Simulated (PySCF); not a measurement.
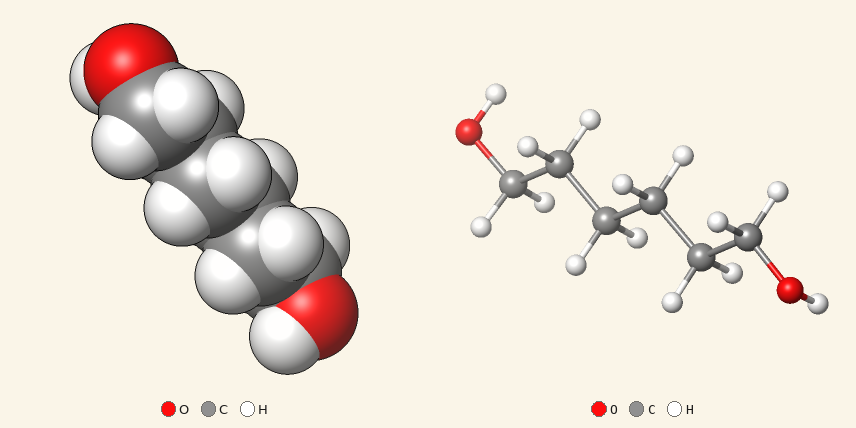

The picture comes from a calculation with PySCF.

The same structure drawn twice, from different directions.

What does the picture show?

The molecule is C₆H₁₄O₂. SMILES: `OCCCCCCO`. It has no ring. Among its groups: alcohol. The point group is C2. Coordination: 2 O bent; 6 C tetrahedral.

The PBE0-D3(BJ)/def2-SVP geometry optimisation behind this (22 atoms in its input) needed 62 s of wall time on one thread (processor not recorded).
